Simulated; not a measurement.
# Simulated STM of CO on Rh(111), hcp site

Aim: Tersoff-Hamann images and vacuum spectra of CO on Rh(111), hcp site.

Calculated with an electronic-structure code; plane-wave DFT, PBE-D3(BJ), built-in PAW, in the first sound run; inputs show where later runs differ.

**1. Set-up**

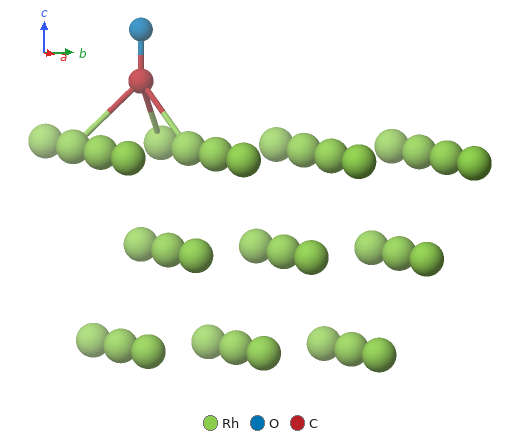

Start, viewed from the side, with the c axis up; rhodium green, oxygen blue, carbon red. Bonds to atoms that aren't drawn are left out. Some periodic images of atoms are drawn too.

The cell holds 29 atoms: 27 Rh, 1 O and 1 C. Its edges and angles: a = 8.061 Å, b = 8.061 Å, c = 23.988 Å, α = 90.0°, β = 90.0°, γ = 60.0°. Vacuum lies along c.

**2. Relaxing the slab**

The structure is relaxed first, because levels and dipoles at a surface follow the positions of the outer atoms.

input.yaml reads:

```yaml
crystal:
  lattice:
    - [8.0610173055, 0.0, 0.0]
    - [4.0305086528, 6.9810457669, 0.0]
    - [0.0, 0.0, 23.9882020458]
  atoms:
    - { symbol: Rh, position: [0.11111111, 0.11111111, 0.354340854] }
    - { symbol: Rh, position: [0.11111111, 0.44444444, 0.354340854] }
    - { symbol: Rh, position: [0.11111111, 0.77777778, 0.354340854] }
    - { symbol: Rh, position: [0.44444444, 0.11111111, 0.354340854] }
    - { symbol: Rh, position: [0.44444444, 0.44444444, 0.354340854] }
    - { symbol: Rh, position: [0.44444444, 0.77777778, 0.354340854] }
    - { symbol: Rh, position: [0.77777778, 0.11111111, 0.354340854] }
    - { symbol: Rh, position: [0.77777778, 0.44444444, 0.354340854] }
    - { symbol: Rh, position: [0.77777778, 0.77777778, 0.354340854] }
    - { symbol: Rh, position: [0.22222222, 0.22222222, 0.4457996061] }
    - { symbol: Rh, position: [0.22222222, 0.55555556, 0.4457996061] }
    - { symbol: Rh, position: [0.22222222, 0.88888889, 0.4457996061] }
    - { symbol: Rh, position: [0.55555556, 0.22222222, 0.4457996061] }
    - { symbol: Rh, position: [0.55555556, 0.55555556, 0.4457996061] }
    - { symbol: Rh, position: [0.55555556, 0.88888889, 0.4457996061] }
    - { symbol: Rh, position: [0.88888889, 0.22222222, 0.4457996061] }
    - { symbol: Rh, position: [0.88888889, 0.55555556, 0.4457996061] }
    - { symbol: Rh, position: [0.88888889, 0.88888889, 0.4457996061] }
    - { symbol: Rh, position: [0.0, 0.0, 0.5372583581] }
    - { symbol: Rh, position: [0.0, 0.33333333, 0.5372583581] }
    - { symbol: Rh, position: [0.0, 0.66666667, 0.5372583581] }
    - { symbol: Rh, position: [0.33333333, 0.0, 0.5372583581] }
    - { symbol: Rh, position: [0.33333333, 0.33333333, 0.5372583581] }
    - { symbol: Rh, position: [0.33333333, 0.66666667, 0.5372583581] }
    - { symbol: Rh, position: [0.66666667, 0.0, 0.5372583581] }
    - { symbol: Rh, position: [0.66666667, 0.33333333, 0.5372583581] }
    - { symbol: Rh, position: [0.66666667, 0.66666667, 0.5372583581] }
    - { symbol: O, position: [0.2222222222, 0.2222222222, 0.645659146] }
    - { symbol: C, position: [0.2222222222, 0.2222222222, 0.5977047391] }
kpoints:
  mp_grid: { grid: [4, 4, 1] }
hamiltonian:
  xc: pbe
  dispersion: d3bj
scf:
  occupations: { method: fermi_dirac, width: 0.1 }
  convergence: { dr2_threshold: 1.0e-08 }
efield:
  axis: 3
  dipole_correction: true
  ramp_position: 0.97
  ramp_width: 0.06
relax:
  f_tol: 0.015
  max_steps: 90
  constraints: [{ sites: [0, 1, 2, 3, 4, 5, 6, 7, 8] }]
output:
  write_potential: true
  write_density: true
  volumetric_format: npy
```

Command:

```
dft run input.yaml --threads 4 --pin off --max-ram 12288MiB --backend cpu --events-out ev --progress --plain --runs-dir out
```

Numbers of over 12 decimals in the logs are rounded to 6 here.

Output:

```text
Engine: dft, aarch64-unknown-linux-gnu
Pseudopotentials: kind: paw
Pseudopotential: Rh, paw, valence charge 17, recommended cutoff 420 eV (normal), Rh.paw
Pseudopotential: O, paw, valence charge 6, recommended cutoff 420 eV (normal), O.paw
Pseudopotential: C, paw, valence charge 4, recommended cutoff 420 eV (normal), C.paw
Functional definition: PBE
  parameter kappa = 0.804
  parameter beta = 0.066725
  exchange = pbe_x(kappa = kappa, mu = beta*pi^2/3)
  correlation = pbe_c(beta = beta)
Crystal: 29 atoms, lattice volume = 1349.920 Å³
Basis set: ecut = 420 eV, 26523 PW (Γ), exchange–correlation on 108×108×324 points (8 copies of the dense FFT grid, shifted against one another)
Bands: 282, of which v1, the nominal top of the filled ones, is band 235 counted from 1 (234 counted from 0)
Symmetry: 6 space group operations
Space group: P3m1 (ITA 156), of the structure as read, at distance tolerance 1.1e-4 Å
k-points: 4 of 16 (time reversal used)
Non-local potential: Rh, projectors of the file, l = 0: 3, l = 1: 2, l = 2: 2, l = 3: 1
Non-local potential: O, projectors of the file, l = 0: 2, l = 1: 2, l = 2: 1
Non-local potential: C, projectors of the file, l = 0: 2, l = 1: 2, l = 2: 1
PAW form: soft (Blöchl's): semilocal exchange-correlation on the pseudo side does not see the compensation charge
PAW one-centre angular grid: Rh, 590 points (default); XC on 64 Gauss nodes
PAW one-centre angular grid: O, 110 points (default); XC on 64 Gauss nodes
PAW one-centre angular grid: C, 110 points (default); XC on 64 Gauss nodes
Initial density: superposition of atomic densities (neutral atoms: chi_scale 0, normalization atom), corrected by the library's trained network
Initial wavefunctions: pseudopotential atomic-orbital guess
Functional: x = pbe(κ = 0.804, μ = 0.219515), c = pbe(β = 0.066725)
SCF iter   1: F=—  HF=-173694.556924 eV  |F-HF|=—  |Δ(HF+E_count)|=         —  Δρ=6.11e-3  dr2=1.16e0  ethr=1.77e-3  p=-0.186 e·Å  D=-2.50e-2 V/Å  ΔV_dip=0.60 eV  dr2_dipole=8.52e-2  V_vac-E_F(+/−)=5.55/4.95 eV  ⟨swp⟩=8.0  Hψ=4874  notcnv=0  defer=24
efield: sawtooth ramp at fractional position 0.9700 (set: `efield.ramp_position`, or a place that a band, a saddle search or an elastic batch's reference lends), width 0.0600; the density the first Hamiltonian is built on has a dipole p = -0.186 e·Å; the dipole correction subtracts the counter field D = -2.50e-2 V/Å, which shifts the + side's vacuum level by +0.60 eV against the − side's; the planar-averaged density in the ramp window peaks in size at 9.8e-6 e/Å³
preconditioner: auto → LDOS  [metal: Δε(μ)=0.018 eV  Ē_g=5.491 eV  σ=0.100 eV  W_gap=0.04  n_scr=262 (ndim 8)  ℏωp=16.1 eV  f_vac=0.651  D(μ)=49.32/eV (n_scr^D=396)  β→1.0]
SCF iter   2: F=—  HF=-173694.526284 eV  |F-HF|=—  |Δ(HF+E_count)|=   3.06e-2  Δρ=3.11e-3  dr2=8.66e-2  ethr=2.47e-4  p=-0.146 e·Å  D=-1.96e-2 V/Å  ΔV_dip=0.47 eV  dr2_dipole=2.20e-5  V_vac-E_F(+/−)=5.57/5.10 eV  ⟨swp⟩=2.0  Hψ=1940  notcnv=0  defer=49
SCF iter   3: F=—  HF=-173694.522832 eV  |F-HF|=—  |Δ(HF+E_count)|=   3.45e-3  Δρ=1.54e-3  dr2=5.56e-2  ethr=1.85e-5  p=-0.146 e·Å  D=-1.95e-2 V/Å  ΔV_dip=0.47 eV  dr2_dipole=3.15e-4  V_vac-E_F(+/−)=5.58/5.11 eV  ⟨swp⟩=2.5  Hψ=2121  notcnv=0  defer=49
SCF iter   4: F=—  HF=-173694.518586 eV  |F-HF|=—  |Δ(HF+E_count)|=   4.25e-3  Δρ=7.35e-4  dr2=1.15e-2  ethr=1.18e-5  p=-0.142 e·Å  D=-1.91e-2 V/Å  ΔV_dip=0.46 eV  dr2_dipole=1.63e-4  V_vac-E_F(+/−)=5.57/5.11 eV  ⟨swp⟩=1.8  Hψ=1303  notcnv=0  defer=49
SCF iter   5: F=—  HF=-173694.518374 eV  |F-HF|=—  |Δ(HF+E_count)|=   2.12e-4  Δρ=1.58e-4  dr2=8.61e-4  ethr=2.45e-6  p=-0.141 e·Å  D=-1.89e-2 V/Å  ΔV_dip=0.45 eV  dr2_dipole=2.14e-6  V_vac-E_F(+/−)=5.57/5.11 eV  ⟨swp⟩=1.8  Hψ=1436  notcnv=0  defer=49
SCF iter   6: F=—  HF=-173694.518548 eV  |F-HF|=—  |Δ(HF+E_count)|=   1.73e-4  Δρ=4.09e-5  dr2=5.35e-5  ethr=1.84e-7  p=-0.141 e·Å  D=-1.89e-2 V/Å  ΔV_dip=0.45 eV  dr2_dipole=9.20e-7  V_vac-E_F(+/−)=5.57/5.11 eV  ⟨swp⟩=2.0  Hψ=1441  notcnv=0  defer=49
SCF iter   7: F=—  HF=-173694.518463 eV  |F-HF|=—  |Δ(HF+E_count)|=   8.50e-5  Δρ=1.18e-5  dr2=2.08e-6  ethr=1.14e-8  p=-0.141 e·Å  D=-1.89e-2 V/Å  ΔV_dip=0.45 eV  dr2_dipole=5.75e-8  V_vac-E_F(+/−)=5.57/5.11 eV  ⟨swp⟩=2.0  Hψ=1723  notcnv=0  defer=49
SCF iter   8: F=—  HF=-173694.521271 eV  |F-HF|=—  |Δ(HF+E_count)|=   2.81e-3  Δρ=3.90e-6  dr2=4.10e-7  ethr=4.43e-10  p=-0.141 e·Å  D=-1.89e-2 V/Å  ΔV_dip=0.45 eV  dr2_dipole=1.41e-8  V_vac-E_F(+/−)=5.57/5.11 eV  ⟨swp⟩=3.0  Hψ=2276  notcnv=0  defer=49
SCF iter   9: F=—  HF=-173694.521272 eV  |F-HF|=—  |Δ(HF+E_count)|=   9.75e-7  Δρ=1.63e-6  dr2=5.60e-8  ethr=8.75e-11  p=-0.141 e·Å  D=-1.89e-2 V/Å  ΔV_dip=0.45 eV  dr2_dipole=2.30e-9  V_vac-E_F(+/−)=5.57/5.11 eV  ⟨swp⟩=2.2  Hψ=1862  notcnv=0  defer=49
SCF iter  10: F=-173694.521273 eV  HF=-173694.521273 eV  |F-HF|=1.62e-7  |Δ(HF+E_count)|=   3.19e-7  Δρ=5.97e-7  dr2=7.65e-9  ethr=2.13e-12  p=-0.141 e·Å  D=-1.89e-2 V/Å  ΔV_dip=0.45 eV  dr2_dipole=5.73e-10  V_vac-E_F(+/−)=5.57/5.11 eV  ⟨swp⟩=9.5  Hψ=7859  notcnv=0
SCF 1 converged in 10 iterations: F = -173694.521273 eV  dr2 = 7.65e-9
  greatest PAW one-centre occupation: 1.000 electrons in one spin orbital (limit 2), on the Rh atom at site 17 (counted from 0), in its partial waves of l = 0
relax step   1: F+E_penalty+E_count = -173694.52127285 eV  Δ(F+E_penalty+E_count) = +0.000e0 eV  max|allowed force component| = 3.507e0 eV/Å  Δτ_max = 0.0000 Å  (10 SCF iters, accepted)
Initial density: handed on by an earlier stage of this run
Initial wavefunctions: those handed on with the density
iter 1 solved again at ethr=1.48e-3 eV; its pass at ethr=3.10e-3 eV (dr2=6.92e0 eV) is discarded
SCF iter   1: F=—  HF=-173694.915296 eV  |F-HF|=—  |Δ(HF+E_count)|=         —  Δρ=1.39e-2  dr2=6.91e0  ethr=1.48e-3  p=-0.141 e·Å  D=-1.89e-2 V/Å  ΔV_dip=0.45 eV  dr2_dipole=1.17e0  V_vac-E_F(+/−)=5.53/5.07 eV  ⟨swp⟩=1.2  Hψ=4187  notcnv=0  defer=54
efield: sawtooth ramp at fractional position 0.9700 (set: `efield.ramp_position`, or a place that a band, a saddle search or an elastic batch's reference lends), width 0.0600; the density the first Hamiltonian is built on has a dipole p = -0.141 e·Å; the dipole correction subtracts the counter field D = -1.89e-2 V/Å, which shifts the + side's vacuum level by +0.45 eV against the − side's; the planar-averaged density in the ramp window peaks in size at 3.6e-6 e/Å³
preconditioner: auto → LDOS  [metal: Δε(μ)=0.023 eV  Ē_g=5.592 eV  σ=0.100 eV  W_gap=0.06  n_scr=262 (ndim 8)  ℏωp=16.1 eV  f_vac=0.656  D(μ)=46.43/eV (n_scr^D=348)  β→1.0]
[...]
SCF iter   4: F=—  HF=-173694.762479 eV  |F-HF|=—  |Δ(HF+E_count)|=   2.80e-3  Δρ=1.13e-5  dr2=1.60e-6  ethr=2.94e-9  p=-0.188 e·Å  D=-2.52e-2 V/Å  ΔV_dip=0.60 eV  dr2_dipole=2.69e-9  V_vac-E_F(+/−)=5.70/5.10 eV  ⟨swp⟩=3.0  Hψ=1959  notcnv=0  defer=53
SCF iter   5: F=—  HF=-173694.762480 eV  |F-HF|=—  |Δ(HF+E_count)|=   8.59e-7  Δρ=3.26e-6  dr2=2.14e-7  ethr=3.41e-10  p=-0.188 e·Å  D=-2.52e-2 V/Å  ΔV_dip=0.60 eV  dr2_dipole=1.03e-11  V_vac-E_F(+/−)=5.70/5.10 eV  ⟨swp⟩=3.0  Hψ=1910  notcnv=0  defer=53
SCF iter   6: F=—  HF=-173694.762481 eV  |F-HF|=—  |Δ(HF+E_count)|=   5.65e-7  Δρ=1.31e-6  dr2=4.05e-8  ethr=4.57e-11  p=-0.188 e·Å  D=-2.52e-2 V/Å  ΔV_dip=0.60 eV  dr2_dipole=5.63e-12  V_vac-E_F(+/−)=5.70/5.10 eV  ⟨swp⟩=2.2  Hψ=1744  notcnv=0  defer=53
SCF iter   7: F=-173694.762481 eV  HF=-173694.762481 eV  |F-HF|=7.37e-8  |Δ(HF+E_count)|=   2.11e-7  Δρ=4.64e-7  dr2=5.15e-9  ethr=2.13e-12  p=-0.188 e·Å  D=-2.52e-2 V/Å  ΔV_dip=0.60 eV  dr2_dipole=2.21e-11  V_vac-E_F(+/−)=5.70/5.10 eV  ⟨swp⟩=9.0  Hψ=7641  notcnv=0
SCF 5 converged in 7 iterations: F = -173694.762481 eV  dr2 = 5.15e-9
relax step   5: F+E_penalty+E_count = -173694.76248119 eV  Δ(F+E_penalty+E_count) = -2.308e-4 eV  max|allowed force component| = 6.390e-3 eV/Å  Δτ_max = 0.0043 Å  (7 SCF iters, accepted)
NSCF: frozen V_eff on 4 k-points
the band table was solved once a step of the walk had ended and its energy, with any forces and stress, was formed, with the checks that follow a solve (4648 applications of the Hamiltonian). They found nothing against the state; the energy, forces and stress were not computed again (output.eigenvalues in the input reference)
WARN: The output density's exchange-correlation potential varies sharply where the density is thin. Do not read a vacuum level from v_tot or v_xc, or from such a field of the output density. On a cell that repeats whose density bears no net charge and no dipole along the vacuum's axis use v_es (v_loc + v_h of the components); under efield.dipole_correction with no amplitude use v_es + v_field, which holds any externa [...]
SCF converged after 7 iterations
Free energy (F): -173694.762481 eV
Harris-Foulkes:  -173694.762481 eV  (|F-HF|=7.37e-8)
Internal energy: -173693.187580 eV  (E = F + TS)
E sigma→0 (E₀):  -173693.975031 eV
Entropy (-TS):   -1.574901 eV (-54.307 meV/atom)
Fermi energy:    2.411691 eV
Dipole field:    D = -0.025221 V/Å  (p = -0.188150 e·Å, saw-weighted, corrected)
Work function:   Φ+ = 5.7027 eV   Φ− = 5.0977 eV
Levels:          The Fermi level and band energies are counted from a zero that moves with the ramp; work functions are not
--- Per-component energies (eV) ---
  E_band       = -11427.537167
  E_kinetic    = 15724.110928
  E_local      = -794603.496394  (includes V_loc(G=0)·N_el)
  E_nonlocal   = 9676.428701
  E_hartree    = 386405.727567
  E_xc         = -6091.372201
  E_vxc        = -7644.539536  (∫ρ·V_xc dr)
  E_paw        = -97113.271463  (= ΣΔE_a)
  E_vpaw       = -7376.773375  (= ΣTr[D̂ρ^β])
  E_aug_tail   = 0.025377  (compensation charges beyond the density's cutoff)
  E_efield     = 0.002373  (sawtooth field / dipole correction)
  E_vefield    = -14.731489  (∫n·V_field dr)
  E_ewald      = 312320.609924
  E_disp       = -11.952391  (pairwise vdW)
  E_smearing   = -1.574901  (= −TS)
  E_closure    = 0.000000  (closes the sum)
  Σ components = -173694.762481   (vs F -173694.762481, Δ=0.00e0)
--- Forces (eV/Å), atoms counted from 1 ---
  atom   1  Rh    -0.04189974    -0.02419082     0.04754282
  atom   2  Rh     0.00000000     0.04838165     0.04754282
  atom   3  Rh    -0.06350269     0.03666329    -0.04777158
  atom   4  Rh     0.04189974    -0.02419082     0.04754282
  atom   5  Rh    -0.01770498    -0.01022197     0.00179403
  atom   6  Rh     0.00000000     0.02044395     0.00179403
  atom   7  Rh    -0.00000000    -0.07332659    -0.04777158
  atom   8  Rh     0.01770498    -0.01022197     0.00179403
  atom   9  Rh     0.06350269     0.03666329    -0.04777158
  atom  10  Rh    -0.00000000     0.00000000    -0.00105179
  atom  11  Rh    -0.00076721    -0.00136811     0.00026797
  atom  12  Rh     0.00080122     0.00134848     0.00026797
  atom  13  Rh    -0.00156843     0.00001963     0.00026797
  atom  14  Rh    -0.00000000    -0.00000000     0.00004487
  atom  15  Rh    -0.00080122     0.00134848     0.00026797
  atom  16  Rh     0.00156843     0.00001963     0.00026797
  atom  17  Rh     0.00076721    -0.00136811     0.00026797
  atom  18  Rh    -0.00000000    -0.00000000    -0.00282268
  atom  19  Rh     0.00108781     0.00062805    -0.00079810
  atom  20  Rh     0.00553407    -0.00319509     0.00110182
  atom  21  Rh    -0.00000000    -0.00125610    -0.00079810
  atom  22  Rh     0.00000000     0.00639019     0.00110182
  atom  23  Rh    -0.00553407    -0.00319509     0.00110182
  atom  24  Rh    -0.00243355     0.00140501     0.00056677
  atom  25  Rh    -0.00108781     0.00062805    -0.00079810
  atom  26  Rh    -0.00000000    -0.00281002     0.00056677
  atom  27  Rh     0.00243355     0.00140501     0.00056677
  atom  28  O      0.00000000     0.00000000    -0.00300969
  atom  29  C      0.00000000     0.00000000    -0.00207779
  max |Σ_I F_I| component: 1.99e-6 eV/Å
--- Band table (eV) ---
  k-point 0: bands = [... 231 lower, 2.2240, 2.2826, 2.3499, 2.3499, 2.3796, 2.3796, 2.3831, 2.4035, ... 43 higher]
  k-point 1: bands = [... 231 lower, 2.2926, 2.3097, 2.3233, 2.3918, 2.4686, 2.4827, 2.5314, 2.5383, ... 43 higher]
  k-point 2: bands = [... 231 lower, 2.1770, 2.2561, 2.3029, 2.5370, 2.5561, 2.6241, 2.6245, 2.6482, ... 43 higher]
  k-point 3: bands = [... 231 lower, 2.3433, 2.3860, 2.4352, 2.4746, 2.4852, 2.5677, 2.5952, 2.6236, ... 43 higher]
--- Relaxed structure (5 steps of the walk, 5 accepted, 0 SCFs on fresh bases) ---
  F+E_penalty+E_count = -173694.76248119 eV   max|allowed force component| = 6.390e-3 eV/Å
  atoms:
    - { symbol: Rh, position: [0.111111, 0.111111, 0.354340854] }
    - { symbol: Rh, position: [0.111111, 0.444444, 0.354340854] }
    - { symbol: Rh, position: [0.111111, 0.777778, 0.354340854] }
    - { symbol: Rh, position: [0.444444, 0.111111, 0.354340854] }
    - { symbol: Rh, position: [0.444444, 0.444444, 0.354340854] }
    - { symbol: Rh, position: [0.444444, 0.777778, 0.354340854] }
    - { symbol: Rh, position: [0.777778, 0.111111, 0.354340854] }
    - { symbol: Rh, position: [0.777778, 0.444444, 0.354340854] }
    - { symbol: Rh, position: [0.777778, 0.777778, 0.354340854] }
    - { symbol: Rh, position: [0.222222, 0.222222, 0.444110] }
    - { symbol: Rh, position: [0.222425, 0.554722, 0.444024] }
    - { symbol: Rh, position: [0.222425, 0.889520, 0.444024] }
    - { symbol: Rh, position: [0.554722, 0.222425, 0.444024] }
    - { symbol: Rh, position: [0.555556, 0.555556, 0.443721] }
    - { symbol: Rh, position: [0.554722, 0.889520, 0.444024] }
    - { symbol: Rh, position: [0.889520, 0.222425, 0.444024] }
    - { symbol: Rh, position: [0.889520, 0.554722, 0.444024] }
    - { symbol: Rh, position: [0.888889, 0.888889, 0.443942] }
    - { symbol: Rh, position: [-0.00190418, -0.00190418, 0.533310] }
    - { symbol: Rh, position: [-0.00426601, 0.335466, 0.536511] }
    - { symbol: Rh, position: [-0.00190418, 0.670475, 0.533310] }
    - { symbol: Rh, position: [0.335466, -0.00426601, 0.536511] }
    - { symbol: Rh, position: [0.335466, 0.335466, 0.536511] }
    - { symbol: Rh, position: [0.333882, 0.666392, 0.533544] }
    - { symbol: Rh, position: [0.670475, -0.00190418, 0.533310] }
    - { symbol: Rh, position: [0.666392, 0.333882, 0.533544] }
    - { symbol: Rh, position: [0.666392, 0.666392, 0.533544] }
    - { symbol: O, position: [0.222222, 0.222222, 0.642473] }
    - { symbol: C, position: [0.222222, 0.222222, 0.592849] }
```

Run time: 6.3 min. Hardware: 4 threads of Arm Neoverse V1, shared host; peak memory 6.5 GiB; 18 min of CPU time.

This run has no spin polarisation although its electron count is odd.

(Continued in part 2 of 3.)

[Logs are printed without paths, hosts, clocks, repeated set-up lines and the standing remarks that a program may print on its own settings, such as how far it seeks lower states.]

[Hosts, paths, dates, database ids (printed as entryN), source tags and the programs' standing remarks are cut or masked in the printed files.]
